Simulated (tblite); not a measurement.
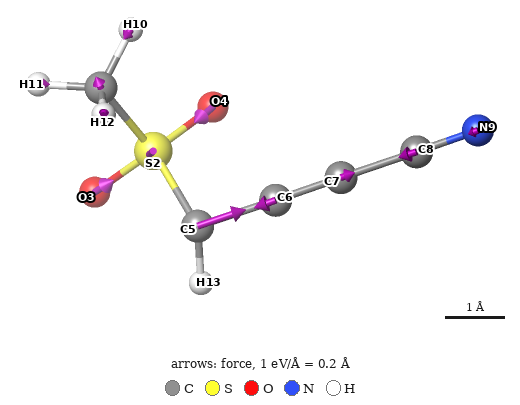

Starting geometry of C5H4NO2S (multiplicity 2) with the computed forces as purple arrows. The picture is a ball-and-stick view, seen at a tilt.

These are results of tblite, GFN2-xTB geometry optimisation, gas phase, not measurements. 

Q: What follows when this structure is relaxed?

A: It isn't relaxed: the largest force vector, on the S atom, is 4.64 eV/Å. The final displacements have little in common with the starting forces (cosine between the two patterns 0.20). The largest move after the best rigid fit is that of an H atom, 0.93 Å. Largest moves by element: H 0.93 Å, C 0.27 Å, O 0.22 Å, N 0.18 Å, S 0.17 Å. Among the contacts that change: C–C 1.459 → 1.326 Å, C–C 1.421 → 1.341 Å, O–S 1.508 → 1.433 Å, C–S 1.775 → 1.815 Å. Bond angles that change, for instance: C–C–H 110.1° → 124.7°, S–C–C 108.8° → 119.3°, O–S–O 111.4° → 119.1°. Among other motions, groups turn about C–S by about 50°. After 98 geometry steps the energy has fallen by 101.3 kJ/mol. The run took 0.51 s on 1 thread of Arm Neoverse V2, on a shared host.
